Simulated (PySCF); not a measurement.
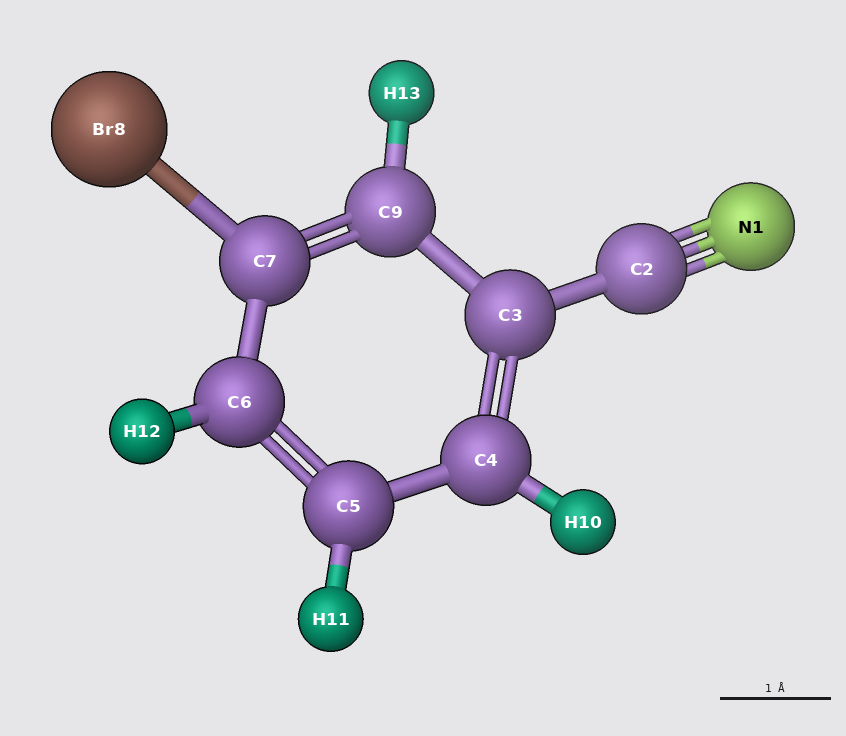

Atoms carry their numbers in the input. Geometry: a frame of a GFN2-xTB molecular-dynamics simulation, not a minimum.

Give the bond lengths.

```csv
bond,length (Å),order
N1–C2,1.135,triple
C2–C3,1.360,single
C3–C4,1.424,aromatic
C3–C9,1.444,aromatic
C4–C5,1.382,aromatic
C4–H10,1.058,single
C5–C6,1.374,aromatic
C5–H11,1.101,single
C6–C7,1.370,aromatic
C6–H12,1.079,single
C7–Br8,1.887,single
C7–C9,1.364,aromatic
C9–H13,1.115,single
```

The PBE0/pcSseg-1 NMR shielding run behind this (13 atoms in its input) took 72 s of wall time on one thread (processor not recorded).
